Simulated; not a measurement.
# ZrH3SF3: molecular dynamics (part 1 of 3)

ZrH3SF3, computed with RKS PBE-D4/def2-SVP.

It belongs to a series of runs on one base structure; here: dynamics from the highest image of the converged band.

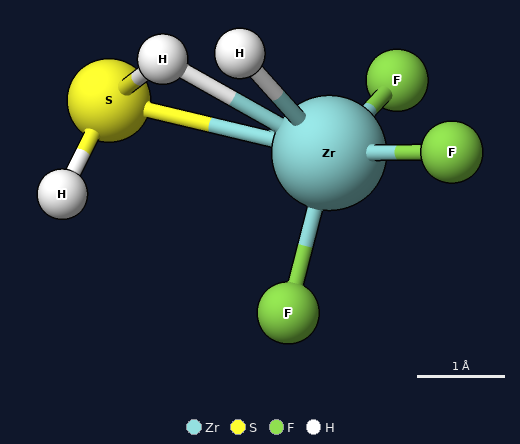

**Figure 1.** The starting structure (ball-and-stick view, seen at a tilt). Sticks mark near contacts. Bond lengths as drawn: F–Zr 1.91 Å, H–S 1.36 to 1.53 Å, H–Zr 1.95 to 2.24 Å and S–Zr 2.80 Å.

Key numbers

```tsv
quantity	value
outcome	finished
mean temperature over the second half	143 K
trajectory	200 steps, 100 fs
ensemble	nve
temperature in the input	300.0 K
time step	0.5 fs
potential energy (last step)	−20300.1600 eV
mean-field energy (last step)	−20299.9846 eV
largest force (length of the vector) (last step)	0.901 eV/Å
hardware	2 threads of Arm Neoverse V1, 24 GiB of memory available, shared host
wall time	8 min (CPU time 16 min)
peak memory	0.15 GiB
```

Notes

So short a trajectory is not equilibrated.

Input
```yaml
crystal:
  periodic: [false, false, false]
  atoms:
    - { symbol: Zr, position_ang: [-0.585652, -0.030193, -0.650756] }
    - { symbol: S, position_ang: [0.535041, -0.300527, 1.900261] }
    - { symbol: F, position_ang: [0.166683, -1.726924, -1.108792] }
    - { symbol: F, position_ang: [-2.324593, 0.083798, 0.124644] }
    - { symbol: F, position_ang: [-0.825682, 0.772852, -2.370025] }
    - { symbol: H, position_ang: [0.797389, 0.822755, 0.889334] }
    - { symbol: H, position_ang: [0.653513, 1.396435, -0.188032] }
    - { symbol: H, position_ang: [1.5831, -1.018194, 1.403366] }
basis:
  gaussian: { orbitals: def2-SVP }
hamiltonian:
  xc: pbe
  dispersion: d4
md:
  timestep: 0.5
  n_steps: 200
  ensemble: nve
  temperature: 300.0
  initial_velocities: maxwell_boltzmann
  seed: 5762
```

Run as:
```bash
dft run input.yaml --threads 2 --pin off --max-ram 3072MiB --backend cpu --events-out ev --progress --plain --runs-dir out
```

Log
```
Engine: dft, aarch64-unknown-linux-gnu
Functional definition: PBE
  parameter kappa = 0.804
  parameter beta = 0.06672455060314922
  exchange = pbe_x(kappa = kappa, mu = beta*pi^2/3)
  correlation = pbe_c(beta = beta)
1101 factors; their error is unknown
mean field evaluation 1: about -20294.4774 eV, gradient 5.9e1 eV
mean field evaluation 2: about -20222.8318 eV, gradient 2.2e2 eV
mean field evaluation 4: about -20299.8048 eV, gradient 1.3e1 eV
mean field evaluation 8: about -20300.1617 eV, gradient 1.2e-1 eV
mean field evaluation 16: about -20300.1114 eV, gradient 2.0e-3 eV
mean field -20300.11136674 eV, -746.0153328180 hartree, gradient 1.7e-5 eV, S^2 0.000000; 0 other end points of the search recorded, 0 dependent functions left out
the calculation of the forces begins
reference -20300.11144537 eV, -746.0153357076 hartree; 29, 29 occupied and 77, 77 virtual orbitals, 1101 factors
md step     0: t =     0.00 fs  T =   300.0 K  F+E_penalty+E_count = -20300.28860002 eV  E_kin = 0.232668 eV  conserved = -20300.05593202 eV  (31 SCF iters)
these checks for a lower state are left out or cut short: starts, cluster_reference, orbital_swaps, neighbouring_geometries, increment
1101 factors; their error is unknown
mean field -20300.11077521 eV, -746.0153110797 hartree, gradient 1.5e-5 eV, S^2 0.000000; 0 other end points of the search recorded, 0 dependent functions left out
the calculation of the forces begins
reference -20300.11085388 eV, -746.0153139707 hartree; 29, 29 occupied and 77, 77 virtual orbitals, 1101 factors
md step     1: t =     0.50 fs  T =   299.1 K  F+E_penalty+E_count = -20300.28789011 eV  E_kin = 0.231960 eV  conserved = -20300.05593029 eV  (32 SCF iters, 3 dispersion substeps)
[... from here on the SCF iterations and repeated set-up lines of each step are left out, up to the last step ...]
md step     2: t =     1.00 fs  T =   296.5 K  F+E_penalty+E_count = -20300.28589967 eV  E_kin = 0.229974 eV  conserved = -20300.05592531 eV  (31 SCF iters, 3 dispersion substeps)
md step     3: t =     1.50 fs  T =   292.4 K  F+E_penalty+E_count = -20300.28271109 eV  E_kin = 0.226793 eV  conserved = -20300.05591777 eV  (32 SCF iters, 3 dispersion substeps)
md step     4: t =     2.00 fs  T =   286.9 K  F+E_penalty+E_count = -20300.27845196 eV  E_kin = 0.222544 eV  conserved = -20300.05590781 eV  (32 SCF iters, 3 dispersion substeps)
md step     5: t =     2.50 fs  T =   280.3 K  F+E_penalty+E_count = -20300.27328678 eV  E_kin = 0.217390 eV  conserved = -20300.05589631 eV  (32 SCF iters, 3 dispersion substeps)
md step     6: t =     3.00 fs  T =   272.7 K  F+E_penalty+E_count = -20300.26740510 eV  E_kin = 0.211521 eV  conserved = -20300.05588377 eV  (32 SCF iters, 3 dispersion substeps)
md step     7: t =     3.50 fs  T =   264.5 K  F+E_penalty+E_count = -20300.26101138 eV  E_kin = 0.205140 eV  conserved = -20300.05587140 eV  (32 SCF iters, 3 dispersion substeps)
md step     8: t =     4.00 fs  T =   255.9 K  F+E_penalty+E_count = -20300.25431201 eV  E_kin = 0.198453 eV  conserved = -20300.05585933 eV  (33 SCF iters, 3 dispersion substeps)
md step     9: t =     4.50 fs  T =   247.1 K  F+E_penalty+E_count = -20300.24750604 eV  E_kin = 0.191658 eV  conserved = -20300.05584839 eV  (32 SCF iters, 3 dispersion substeps)
md step    10: t =     5.00 fs  T =   238.5 K  F+E_penalty+E_count = -20300.24077335 eV  E_kin = 0.184934 eV  conserved = -20300.05583923 eV  (32 SCF iters, 3 dispersion substeps)
md step    11: t =     5.50 fs  T =   230.1 K  F+E_penalty+E_count = -20300.23426435 eV  E_kin = 0.178432 eV  conserved = -20300.05583242 eV  (32 SCF iters, 3 dispersion substeps)
md step    12: t =     6.00 fs  T =   222.1 K  F+E_penalty+E_count = -20300.22809058 eV  E_kin = 0.172262 eV  conserved = -20300.05582844 eV  (33 SCF iters, 3 dispersion substeps)
md step    13: t =     6.50 fs  T =   214.7 K  F+E_penalty+E_count = -20300.22231681 eV  E_kin = 0.166489 eV  conserved = -20300.05582749 eV  (31 SCF iters, 3 dispersion substeps)
md step    14: t =     7.00 fs  T =   207.8 K  F+E_penalty+E_count = -20300.21695673 eV  E_kin = 0.161127 eV  conserved = -20300.05582992 eV  (32 SCF iters, 3 dispersion substeps)
md step    15: t =     7.50 fs  T =   201.3 K  F+E_penalty+E_count = -20300.21197122 eV  E_kin = 0.156136 eV  conserved = -20300.05583521 eV  (31 SCF iters, 3 dispersion substeps)
md step    16: t =     8.00 fs  T =   195.3 K  F+E_penalty+E_count = -20300.20727360 eV  E_kin = 0.151430 eV  conserved = -20300.05584311 eV  (31 SCF iters, 3 dispersion substeps)
md step    17: t =     8.50 fs  T =   189.4 K  F+E_penalty+E_count = -20300.20273769 eV  E_kin = 0.146885 eV  conserved = -20300.05585248 eV  (31 SCF iters, 3 dispersion substeps)
md step    18: t =     9.00 fs  T =   183.5 K  F+E_penalty+E_count = -20300.19821290 eV  E_kin = 0.142351 eV  conserved = -20300.05586239 eV  (32 SCF iters, 3 dispersion substeps)
md step    19: t =     9.50 fs  T =   177.5 K  F+E_penalty+E_count = -20300.19354124 eV  E_kin = 0.137670 eV  conserved = -20300.05587159 eV  (29 SCF iters, 3 dispersion substeps)
md step    20: t =    10.00 fs  T =   171.1 K  F+E_penalty+E_count = -20300.18857724 eV  E_kin = 0.132698 eV  conserved = -20300.05587890 eV  (31 SCF iters, 3 dispersion substeps)
md step    21: t =    10.50 fs  T =   164.2 K  F+E_penalty+E_count = -20300.18320709 eV  E_kin = 0.127324 eV  conserved = -20300.05588309 eV  (31 SCF iters, 3 dispersion substeps)
md step    22: t =    11.00 fs  T =   156.6 K  F+E_penalty+E_count = -20300.17736600 eV  E_kin = 0.121483 eV  conserved = -20300.05588346 eV  (31 SCF iters, 3 dispersion substeps)
md step    23: t =    11.50 fs  T =   148.5 K  F+E_penalty+E_count = -20300.17105026 eV  E_kin = 0.115171 eV  conserved = -20300.05587960 eV  (32 SCF iters, 3 dispersion substeps)
md step    24: t =    12.00 fs  T =   139.8 K  F+E_penalty+E_count = -20300.16432346 eV  E_kin = 0.108452 eV  conserved = -20300.05587161 eV  (31 SCF iters, 3 dispersion substeps)
md step    25: t =    12.50 fs  T =   130.8 K  F+E_penalty+E_count = -20300.15731522 eV  E_kin = 0.101455 eV  conserved = -20300.05586000 eV  (32 SCF iters, 3 dispersion substeps)
md step    26: t =    13.00 fs  T =   121.7 K  F+E_penalty+E_count = -20300.15021235 eV  E_kin = 0.094367 eV  conserved = -20300.05584576 eV  (31 SCF iters, 3 dispersion substeps)
md step    27: t =    13.50 fs  T =   112.7 K  F+E_penalty+E_count = -20300.14324297 eV  E_kin = 0.087413 eV  conserved = -20300.05583025 eV  (32 SCF iters, 3 dispersion substeps)
md step    28: t =    14.00 fs  T =   104.2 K  F+E_penalty+E_count = -20300.13665480 eV  E_kin = 0.080840 eV  conserved = -20300.05581504 eV  (32 SCF iters, 3 dispersion substeps)
md step    29: t =    14.50 fs  T =    96.6 K  F+E_penalty+E_count = -20300.13069032 eV  E_kin = 0.074889 eV  conserved = -20300.05580172 eV  (32 SCF iters, 3 dispersion substeps)
md step    30: t =    15.00 fs  T =    90.0 K  F+E_penalty+E_count = -20300.12556190 eV  E_kin = 0.069770 eV  conserved = -20300.05579217 eV  (32 SCF iters, 3 dispersion substeps)
md step    31: t =    15.50 fs  T =    84.6 K  F+E_penalty+E_count = -20300.12142739 eV  E_kin = 0.065641 eV  conserved = -20300.05578659 eV  (33 SCF iters, 3 dispersion substeps)
md step    32: t =    16.00 fs  T =    80.7 K  F+E_penalty+E_count = -20300.11837620 eV  E_kin = 0.062590 eV  conserved = -20300.05578592 eV  (25 SCF iters, 3 dispersion substeps)
md step    33: t =    16.50 fs  T =    78.2 K  F+E_penalty+E_count = -20300.11641950 eV  E_kin = 0.060629 eV  conserved = -20300.05579007 eV  (25 SCF iters, 3 dispersion substeps)
md step    34: t =    17.00 fs  T =    77.0 K  F+E_penalty+E_count = -20300.11549252 eV  E_kin = 0.059694 eV  conserved = -20300.05579829 eV  (24 SCF iters, 3 dispersion substeps)
md step    35: t =    17.50 fs  T =    76.9 K  F+E_penalty+E_count = -20300.11546650 eV  E_kin = 0.059657 eV  conserved = -20300.05580929 eV  (25 SCF iters, 3 dispersion substeps)
md step    36: t =    18.00 fs  T =    77.8 K  F+E_penalty+E_count = -20300.11616926 eV  E_kin = 0.060348 eV  conserved = -20300.05582139 eV  (33 SCF iters, 3 dispersion substeps)
md step    37: t =    18.50 fs  T =    79.4 K  F+E_penalty+E_count = -20300.11741098 eV  E_kin = 0.061579 eV  conserved = -20300.05583236 eV  (32 SCF iters, 3 dispersion substeps)
md step    38: t =    19.00 fs  T =    81.5 K  F+E_penalty+E_count = -20300.11901364 eV  E_kin = 0.063172 eV  conserved = -20300.05584155 eV  (33 SCF iters, 3 dispersion substeps)
md step    39: t =    19.50 fs  T =    83.8 K  F+E_penalty+E_count = -20300.12083281 eV  E_kin = 0.064985 eV  conserved = -20300.05584739 eV  (31 SCF iters, 3 dispersion substeps)
md step    40: t =    20.00 fs  T =    86.3 K  F+E_penalty+E_count = -20300.12277641 eV  E_kin = 0.066927 eV  conserved = -20300.05584947 eV  (33 SCF iters, 3 dispersion substeps)
md step    41: t =    20.50 fs  T =    88.9 K  F+E_penalty+E_count = -20300.12481059 eV  E_kin = 0.068962 eV  conserved = -20300.05584814 eV  (32 SCF iters, 3 dispersion substeps)
md step    42: t =    21.00 fs  T =    91.7 K  F+E_penalty+E_count = -20300.12695434 eV  E_kin = 0.071110 eV  conserved = -20300.05584440 eV  (32 SCF iters, 3 dispersion substeps)
md step    43: t =    21.50 fs  T =    94.7 K  F+E_penalty+E_count = -20300.12926380 eV  E_kin = 0.073424 eV  conserved = -20300.05583969 eV  (33 SCF iters, 3 dispersion substeps)
md step    44: t =    22.00 fs  T =    98.0 K  F+E_penalty+E_count = -20300.13181006 eV  E_kin = 0.075975 eV  conserved = -20300.05583552 eV  (32 SCF iters, 3 dispersion substeps)
md step    45: t =    22.50 fs  T =   101.6 K  F+E_penalty+E_count = -20300.13465575 eV  E_kin = 0.078823 eV  conserved = -20300.05583310 eV  (32 SCF iters, 3 dispersion substeps)
md step    46: t =    23.00 fs  T =   105.7 K  F+E_penalty+E_count = -20300.13783584 eV  E_kin = 0.082003 eV  conserved = -20300.05583311 eV  (32 SCF iters, 3 dispersion substeps)
md step    47: t =    23.50 fs  T =   110.3 K  F+E_penalty+E_count = -20300.14134701 eV  E_kin = 0.085511 eV  conserved = -20300.05583563 eV  (32 SCF iters, 3 dispersion substeps)
md step    48: t =    24.00 fs  T =   115.2 K  F+E_penalty+E_count = -20300.14514670 eV  E_kin = 0.089307 eV  conserved = -20300.05584001 eV  (32 SCF iters, 3 dispersion substeps)
md step    49: t =    24.50 fs  T =   120.3 K  F+E_penalty+E_count = -20300.14916194 eV  E_kin = 0.093317 eV  conserved = -20300.05584532 eV  (32 SCF iters, 3 dispersion substeps)
md step    50: t =    25.00 fs  T =   125.7 K  F+E_penalty+E_count = -20300.15330355 eV  E_kin = 0.097453 eV  conserved = -20300.05585053 eV  (32 SCF iters, 3 dispersion substeps)
md step    51: t =    25.50 fs  T =   131.0 K  F+E_penalty+E_count = -20300.15748212 eV  E_kin = 0.101627 eV  conserved = -20300.05585477 eV  (32 SCF iters, 3 dispersion substeps)
md step    52: t =    26.00 fs  T =   136.4 K  F+E_penalty+E_count = -20300.16162166 eV  E_kin = 0.105764 eV  conserved = -20300.05585751 eV  (32 SCF iters, 3 dispersion substeps)
md step    53: t =    26.50 fs  T =   141.6 K  F+E_penalty+E_count = -20300.16566818 eV  E_kin = 0.109810 eV  conserved = -20300.05585862 eV  (32 SCF iters, 3 dispersion substeps)
md step    54: t =    27.00 fs  T =   146.6 K  F+E_penalty+E_count = -20300.16959242 eV  E_kin = 0.113734 eV  conserved = -20300.05585828 eV  (31 SCF iters, 3 dispersion substeps)
md step    55: t =    27.50 fs  T =   151.5 K  F+E_penalty+E_count = -20300.17338749 eV  E_kin = 0.117531 eV  conserved = -20300.05585695 eV  (32 SCF iters, 3 dispersion substeps)
md step    56: t =    28.00 fs  T =   156.3 K  F+E_penalty+E_count = -20300.17706289 eV  E_kin = 0.121208 eV  conserved = -20300.05585511 eV  (32 SCF iters, 3 dispersion substeps)
md step    57: t =    28.50 fs  T =   160.9 K  F+E_penalty+E_count = -20300.18063727 eV  E_kin = 0.124784 eV  conserved = -20300.05585324 eV  (32 SCF iters, 3 dispersion substeps)
md step    58: t =    29.00 fs  T =   165.4 K  F+E_penalty+E_count = -20300.18413136 eV  E_kin = 0.128280 eV  conserved = -20300.05585171 eV  (32 SCF iters, 3 dispersion substeps)
md step    59: t =    29.50 fs  T =   169.8 K  F+E_penalty+E_count = -20300.18756235 eV  E_kin = 0.131712 eV  conserved = -20300.05585080 eV  (32 SCF iters, 3 dispersion substeps)
md step    60: t =    30.00 fs  T =   174.2 K  F+E_penalty+E_count = -20300.19094017 eV  E_kin = 0.135089 eV  conserved = -20300.05585069 eV  (32 SCF iters, 3 dispersion substeps)
md step    61: t =    30.50 fs  T =   178.5 K  F+E_penalty+E_count = -20300.19426509 eV  E_kin = 0.138414 eV  conserved = -20300.05585118 eV  (32 SCF iters, 3 dispersion substeps)
md step    62: t =    31.00 fs  T =   182.7 K  F+E_penalty+E_count = -20300.19752770 eV  E_kin = 0.141675 eV  conserved = -20300.05585238 eV  (32 SCF iters, 3 dispersion substeps)
md step    63: t =    31.50 fs  T =   186.8 K  F+E_penalty+E_count = -20300.20070834 eV  E_kin = 0.144854 eV  conserved = -20300.05585417 eV  (32 SCF iters, 3 dispersion substeps)
md step    64: t =    32.00 fs  T =   190.7 K  F+E_penalty+E_count = -20300.20377766 eV  E_kin = 0.147921 eV  conserved = -20300.05585639 eV  (32 SCF iters, 3 dispersion substeps)
md step    65: t =    32.50 fs  T =   194.5 K  F+E_penalty+E_count = -20300.20669786 eV  E_kin = 0.150838 eV  conserved = -20300.05585949 eV  (32 SCF iters, 3 dispersion substeps)
md step    66: t =    33.00 fs  T =   198.0 K  F+E_penalty+E_count = -20300.20942177 eV  E_kin = 0.153559 eV  conserved = -20300.05586294 eV  (32 SCF iters, 3 dispersion substeps)
md step    67: t =    33.50 fs  T =   201.2 K  F+E_penalty+E_count = -20300.21189538 eV  E_kin = 0.156029 eV  conserved = -20300.05586672 eV  (32 SCF iters, 3 dispersion substeps)
md step    68: t =    34.00 fs  T =   204.0 K  F+E_penalty+E_count = -20300.21405884 eV  E_kin = 0.158188 eV  conserved = -20300.05587067 eV  (32 SCF iters, 3 dispersion substeps)
md step    69: t =    34.50 fs  T =   206.3 K  F+E_penalty+E_count = -20300.21584913 eV  E_kin = 0.159974 eV  conserved = -20300.05587480 eV  (31 SCF iters, 3 dispersion substeps)
md step    70: t =    35.00 fs  T =   208.0 K  F+E_penalty+E_count = -20300.21720244 eV  E_kin = 0.161324 eV  conserved = -20300.05587844 eV  (31 SCF iters, 3 dispersion substeps)
md step    71: t =    35.50 fs  T =   209.1 K  F+E_penalty+E_count = -20300.21805944 eV  E_kin = 0.162178 eV  conserved = -20300.05588151 eV  (32 SCF iters, 3 dispersion substeps)
md step    72: t =    36.00 fs  T =   209.5 K  F+E_penalty+E_count = -20300.21836899 eV  E_kin = 0.162485 eV  conserved = -20300.05588373 eV  (31 SCF iters, 3 dispersion substeps)
md step    73: t =    36.50 fs  T =   209.1 K  F+E_penalty+E_count = -20300.21809305 eV  E_kin = 0.162208 eV  conserved = -20300.05588484 eV  (32 SCF iters, 3 dispersion substeps)
md step    74: t =    37.00 fs  T =   208.0 K  F+E_penalty+E_count = -20300.21721078 eV  E_kin = 0.161326 eV  conserved = -20300.05588465 eV  (32 SCF iters, 3 dispersion substeps)
md step    75: t =    37.50 fs  T =   206.1 K  F+E_penalty+E_count = -20300.21572179 eV  E_kin = 0.159839 eV  conserved = -20300.05588305 eV  (32 SCF iters, 3 dispersion substeps)
md step    76: t =    38.00 fs  T =   203.4 K  F+E_penalty+E_count = -20300.21364784 eV  E_kin = 0.157768 eV  conserved = -20300.05588007 eV  (33 SCF iters, 3 dispersion substeps)
md step    77: t =    38.50 fs  T =   200.1 K  F+E_penalty+E_count = -20300.21103283 eV  E_kin = 0.155157 eV  conserved = -20300.05587582 eV  (33 SCF iters, 3 dispersion substeps)
md step    78: t =    39.00 fs  T =   196.1 K  F+E_penalty+E_count = -20300.20794106 eV  E_kin = 0.152071 eV  conserved = -20300.05587053 eV  (33 SCF iters, 3 dispersion substeps)
md step    79: t =    39.50 fs  T =   191.6 K  F+E_penalty+E_count = -20300.20445395 eV  E_kin = 0.148589 eV  conserved = -20300.05586446 eV  (32 SCF iters, 3 dispersion substeps)
md step    80: t =    40.00 fs  T =   186.7 K  F+E_penalty+E_count = -20300.20066603 eV  E_kin = 0.144808 eV  conserved = -20300.05585819 eV  (33 SCF iters, 3 dispersion substeps)
md step    81: t =    40.50 fs  T =   181.6 K  F+E_penalty+E_count = -20300.19667903 eV  E_kin = 0.140827 eV  conserved = -20300.05585156 eV  (32 SCF iters, 3 dispersion substeps)
md step    82: t =    41.00 fs  T =   176.3 K  F+E_penalty+E_count = -20300.19259852 eV  E_kin = 0.136753 eV  conserved = -20300.05584507 eV  (33 SCF iters, 3 dispersion substeps)
md step    83: t =    41.50 fs  T =   171.1 K  F+E_penalty+E_count = -20300.18852849 eV  E_kin = 0.132690 eV  conserved = -20300.05583897 eV  (33 SCF iters, 3 dispersion substeps)
md step    84: t =    42.00 fs  T =   166.0 K  F+E_penalty+E_count = -20300.18456761 eV  E_kin = 0.128734 eV  conserved = -20300.05583348 eV  (32 SCF iters, 3 dispersion substeps)
```
